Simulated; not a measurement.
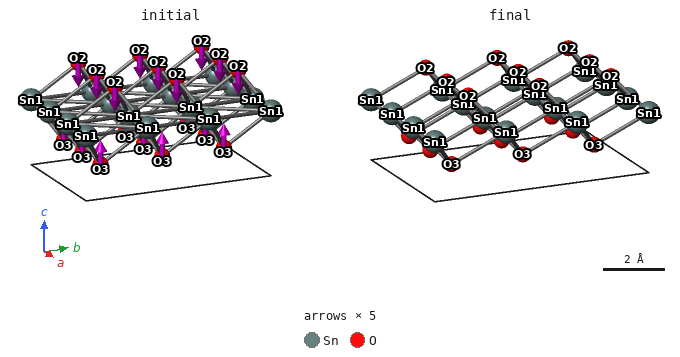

The structure of a slab of composition SnO$_{2}$ (coarse preliminary run) before (left) and after (right) a relaxation, at one scale. The purple arrows give the displacements (the part carried along by the change of the cell is left out), 5 times their true length.

A ball-and-stick model of the 3 × 3 repeat of the cell, outlined in the plane, without the vacuum, seen slightly off an axis.

These are results of DFT PBE+D3(BJ), scalar-relativistic, plane waves, PAW, not measurements.

Input file:
```yaml
crystal:
  lattice:
    - [2.77814544, 0.0, 0.0]
    - [-1.38907272, 2.4059445264, 0.0]
    - [0.0, 0.0, 32.0]
  atoms:
    - { symbol: Sn, position: [0.0, 0.0, 0.5] }
    - { symbol: O, position: [0.3333333333, 0.6666666667, 0.5368174185] }
    - { symbol: O, position: [0.6666666667, 0.3333333333, 0.4631825815] }
  periodic: [true, true, false]
basis:
  ecutwfc: 420
kpoints:
  mp_grid: { grid: [9, 9, 1] }
hamiltonian:
  xc: pbe
  dispersion: d3bj
scf:
  occupations: { method: gaussian, width: 0.1 }
output:
  forces: true
  stress: true
  eigenvalues: true
relax:
  adjacent_minimum: "off"
  f_tol: 0.05
  max_steps: 80
  cell: { stress_2d_tol: 0.02 }
```

Question: What changed between the two?

Answer: Over 9 accepted moves (12 points after the start) the energy falls by 2.344 eV per cell of the calculation. Largest force component: 1.2 eV/Å at the start, 0.00016 eV/Å at the end. The SCF was repeated 3 times at an unchanged geometry on a basis and grid sized afresh for the cell, which shifted the energy by 0.202 eV per cell of the calculation at most. The largest moves relative to the cell and the layer's centre, 0.16 Å, are those of O2 and O3. O3 goes along the normal (+c). Sn stays in place. In the plane the drawn cell goes a 8.334 → 9.646 Å (+15.7 %), b 8.334 → 9.646 Å (+15.7 %). Among the contacts that change: Sn1–Sn1 2.778 → 3.215 Å, Sn1–O2 1.990 → 2.116 Å. Among the angles between lasting bonds that change: O2–Sn1–O3 91.5° → 81.1°, Sn1–O2–Sn1 88.5° → 98.9°, O2–Sn1–O2 88.5° → 98.9°.

Cost: a run of the PBE+D3(BJ) cell relaxation behind this (3 atoms in its input) took 80 s on one thread of Arm Neoverse V1, with a peak memory of 0.49 GiB. The command was `dft run input.yaml --threads 1 --pin off --max-ram 2560MiB --backend cpu --events-out ev --progress --plain --runs-dir out`. The host was shared with other jobs. The program was a development build.
